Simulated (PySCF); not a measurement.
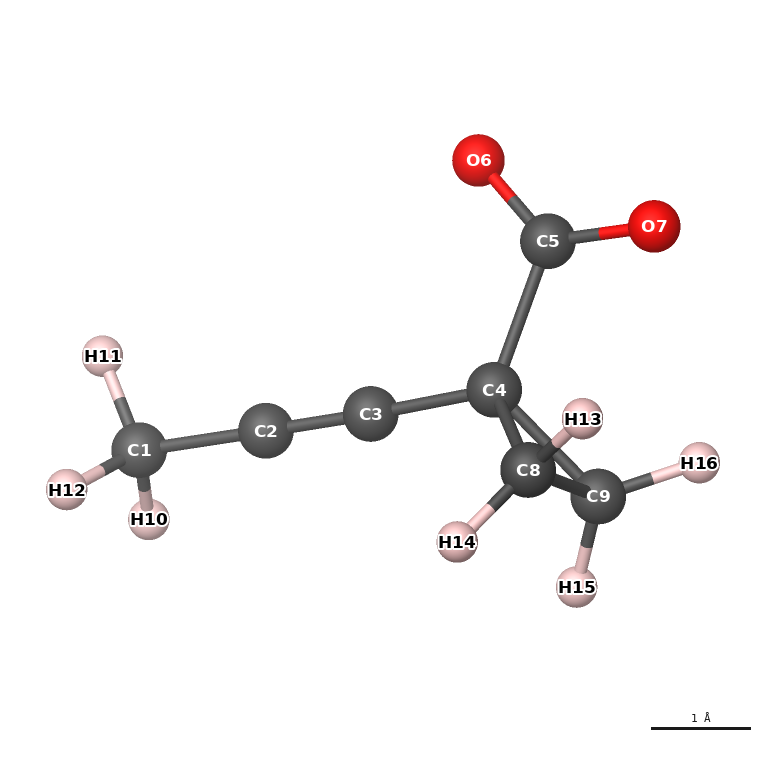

State: charge −1, singlet. Geometry: an end point of a reaction path computed with GFN2-xTB.

**What is the geometry at C2?**

C2 has 2 neighbours (C1 at 1.45, C3 at 1.20 Å); the arrangement is linear.

**What is the geometry at C1?**

C1 has 4 neighbours (C2 at 1.45, H10 at 1.09, H11 at 1.09, H12 at 1.09 Å); the arrangement is tetrahedral.

**Describe the coordination of atom 5.**

C5 has 3 neighbours (C4 at 1.60, O6 at 1.23, O7 at 1.24 Å); the arrangement is trigonal planar.

**What is the geometry at C3?**

C3 has 2 neighbours (C2 at 1.20, C4 at 1.42 Å); the arrangement is linear.

**What is the dihedral angle C3–C4–C8–C9?**

108° in size, that is anticlinal.

The PBE0/pcSseg-1 NMR shielding run behind this (16 atoms in its input) needed 30 s (wall time) on one thread of Intel Xeon Platinum 8375C, with a peak memory of 0.85 GiB. The host was shared with other jobs, which can slow a run.
